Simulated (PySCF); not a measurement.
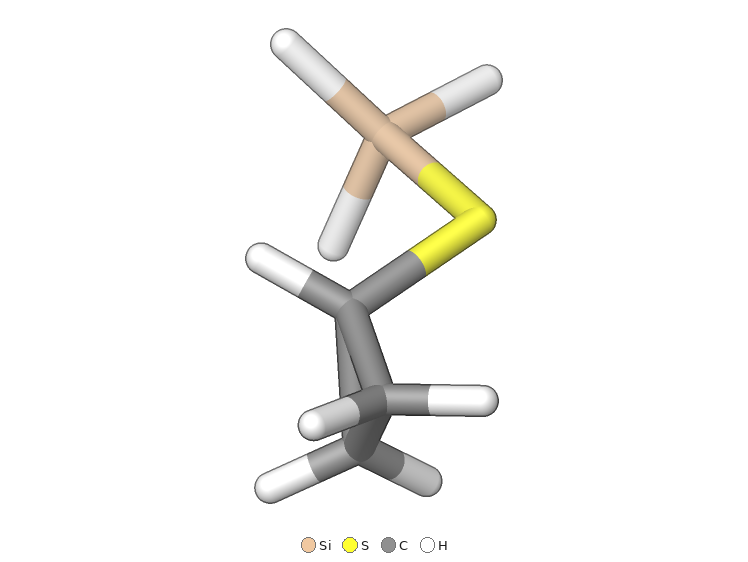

Geometry: a frame of a GFN2-xTB molecular-dynamics simulation, not a minimum. Properties computed with PBE0/def2-SVPD, gas phase (PySCF 2.14.0). Excitations: vertical, linear response.

Computed properties:

The species is C3H8SSi (`[SiH3]SC1CC1`).
- dipole moment: 1.73 D
- HOMO energy (Kohn–Sham orbital): −6.53 eV
- LUMO energy (Kohn–Sham orbital): 0.13 eV
- HOMO–LUMO gap: 6.66 eV
- mean static polarisability: 82.9 bohr³
- lowest vertical singlet excitation: 5.25 eV
- its oscillator strength: 0.006

The TDDFT PBE0/def2-SVPD run behind this (13 atoms in its input) took 15 s of wall time on one thread of Arm Neoverse V1, with a peak memory of 0.74 GiB. The host was shared with other jobs, which can slow a run.
